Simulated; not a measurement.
# Phonon sideband, S = 18.8

A model of a colour centre with displaced harmonic modes; the modes are chosen for illustration and stand for no material. The left panel shows one vibration and how strongly an electronic transition excites it, the right one the spectrum that follows, at 300 K and 600 K. The transition without any vibration lies at 3.983 eV (dashed).

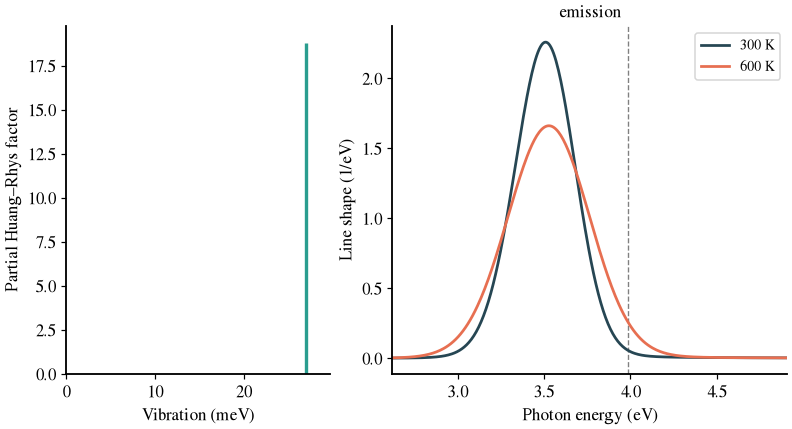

The Huang–Rhys factor is 18.80, the mean number of quanta that the transition leaves behind at low temperature, and the relaxation energy 0.51 eV. At absolute zero the zero-phonon line has a share exp(−18.80) = 6.8 × 10⁻⁹ of the line shape, before the factor of the photon energy that emission and absorption add, so the spectrum is all sideband. From 300 K to 600 K the emission's width at half height goes from 406 to 553 meV.

Unless a measurement is named, the values are calculated.

Run time: 0.94 s on 1 thread of Arm Neoverse N1, shared host (sum-sidebands (post-processing)).
